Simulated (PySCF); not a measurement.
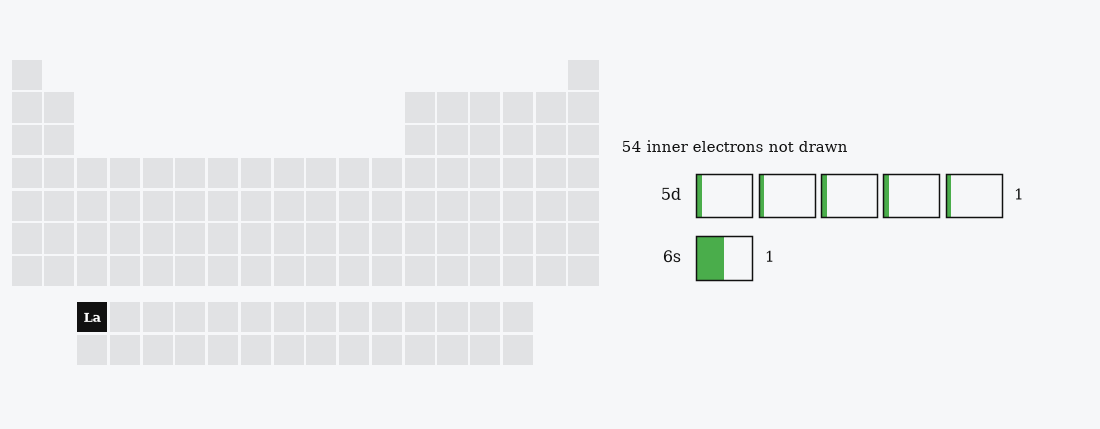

Left, the place of lanthanum in the periodic table; right, the outer shells of the nominal configuration: a box for each of the 2l + 1 orbitals, shaded by the share of the shell that is filled, with the electron count at the right.

**Atomic calculation for La⁺**

- system: La⁺, configuration 1s2 2s2 2p6 3s2 3p6 3d10 4s2 4p6 4d10 5s2 5p6 5d1 6s1, multiplicity 1.
- method: unrestricted r2SCAN, cc-pVDZ-X2C, spin-free X2C-1e, Gaussian nucleus (PySCF)

**The input**
```python
from pyscf import gto, scf, dft, mp, cc
import basis_set_exchange as bse
mol = gto.M(atom="La 0 0 0", charge=1, spin=0, symmetry="D2h",
            basis=gto.basis.parse(bse.get_basis("cc-pVDZ-X2C", elements=["La"], fmt="nwchem")),
            nucmod="G")
mf = dft.UKS(mol, xc="R2SCAN").sfx2c1e()
mf.irrep_nelec = {'Ag': (9, 10), 'B1g': (3, 2), 'B2g': (2, 2), 'B3g': (2, 2), 'B1u': (4, 4), 'B2u': (4, 4), 'B3u': (4, 4)}
mf.kernel()
```

The script is an equivalent of what the driver set up; the driver started from orbitals of its own, so the log can be shorter than this script's would be, and it computed the properties (radii, ⟨L²⟩, response) afterwards. It held the occupations shell by shell, which the script's counts by irreducible representation don't always enforce.

**Log (extracts)**
```
damping factor = 0
level_shift factor = 0
DIIS = <class 'pyscf.scf.diis.CDIIS'>
diis_start_cycle = 1
diis_space = 10
diis_damp = 0
SCF conv_tol = 1e-09
SCF conv_tol_grad = None
number electrons alpha = 28  beta = 28
XC functionals = R2SCAN
    J. W. Furness, A. D. Kaplan, J. Ning, J. P. Perdew, and J. Sun.,  J. Phys. Chem. Lett. 11, 8208-8215 (2020)
    J. W. Furness, A. D. Kaplan, J. Ning, J. P. Perdew, and J. Sun.,  J. Phys. Chem. Lett. 11, 9248-9248 (2020)
    J. W. Furness, A. D. Kaplan, J. Ning, J. P. Perdew, and J. Sun.,  J. Phys. Chem. Lett. 11, 8208-8215 (2020)
    J. W. Furness, A. D. Kaplan, J. Ning, J. P. Perdew, and J. Sun.,  J. Phys. Chem. Lett. 11, 9248-9248 (2020)
cycle= 1 E= -8492.25817758356  delta_E= -0.0237  |g|= 0.083  |ddm|= 1.32
cycle= 2 E= -8492.2375857699  delta_E= 0.0206  |g|= 0.0775  |ddm|= 1.95
cycle= 3 E= -8492.23792853031  delta_E= -0.000343  |g|= 0.0415  |ddm|= 0.545
cycle= 4 E= -8492.23905897344  delta_E= -0.00113  |g|= 0.0197  |ddm|= 0.18
cycle= 5 E= -8492.24108058683  delta_E= -0.00202  |g|= 0.0261  |ddm|= 0.384
cycle= 6 E= -8492.24055658424  delta_E= 0.000524  |g|= 0.0219  |ddm|= 0.125
cycle= 7 E= -8492.23859172539  delta_E= 0.00196  |g|= 0.0107  |ddm|= 0.503
cycle= 8 E= -8492.23789345067  delta_E= 0.000698  |g|= 0.00327  |ddm|= 0.333
cycle= 9 E= -8492.23809392384  delta_E= -0.0002  |g|= 0.00466  |ddm|= 0.0952
cycle= 10 E= -8492.23789648167  delta_E= 0.000197  |g|= 0.000571  |ddm|= 0.189
cycle= 11 E= -8492.23789745638  delta_E= -9.75e-07  |g|= 0.000462  |ddm|= 0.0207
cycle= 12 E= -8492.23789810602  delta_E= -6.5e-07  |g|= 0.000333  |ddm|= 0.0207
cycle= 13 E= -8492.23789715029  delta_E= 9.56e-07  |g|= 3.92e-05  |ddm|= 0.0116
cycle= 14 E= -8492.23789714151  delta_E= 8.77e-09  |g|= 1.79e-05  |ddm|= 0.00196
cycle= 15 E= -8492.23789714099  delta_E= 5.26e-10  |g|= 1.76e-05  |ddm|= 0.000489
converged SCF energy = -8492.23789714099  <S^2> = 1.0025109  2S+1 = 2.2383126
```

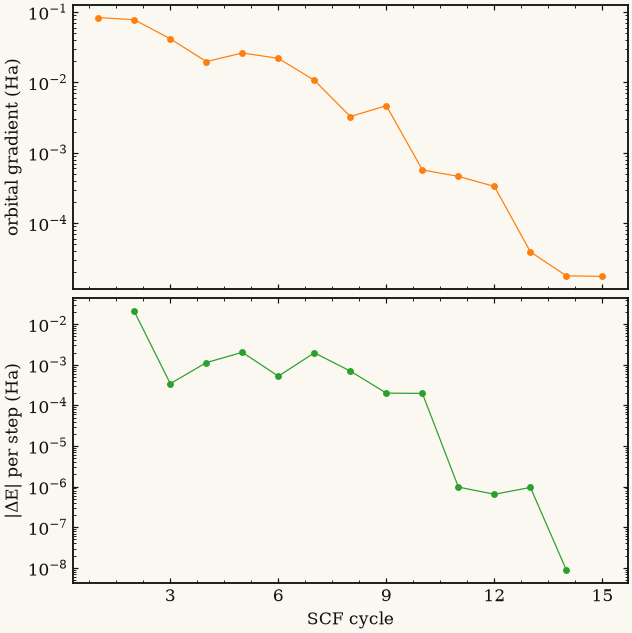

Convergence: orbital gradient and change of the energy from step to step (the smallest changes aren't drawn) against the SCF cycle. The residual falls almost steadily, with no more than small rises or pauses. It goes from 0.083 to 1.8×10⁻⁵ in 15 steps.

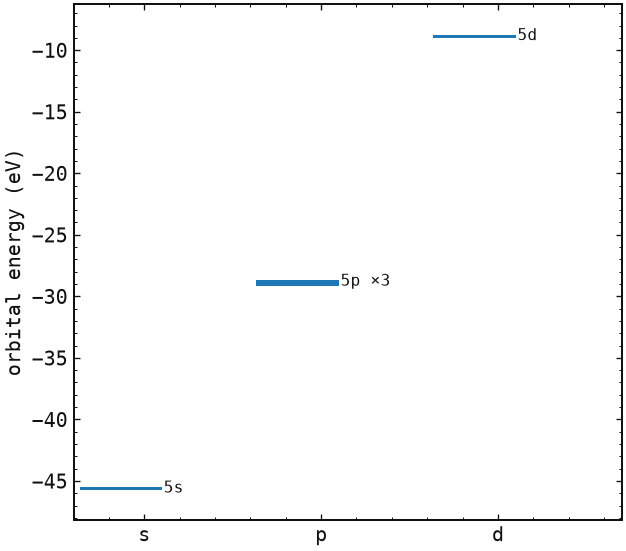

Orbital energies of the mean field, from the top down to −45.6 eV, by angular momentum; ×n counts the orbitals under one label. Empty levels that the record names by l alone aren't drawn. The highest filled orbital is 6s at −8.40 eV, the lowest empty one f at −9.68 eV.

**Results in brief**

```tsv
quantity	value
outcome	converged
total energy	−8492.2379 hartree
⟨S²⟩	1.003
⟨L²⟩	6.46
SCF iterations	15
hardware	1 CPU thread, shared host
CPU time	10 s (integrals apart)
```

**Notes**

The driver held the occupations shell by shell, and empty f levels lie below the filled 5d. This is not the ground configuration of the species. ⟨S²⟩ is 1.00 where a pure state of this multiplicity has 0.00, so the determinant is spin-contaminated.
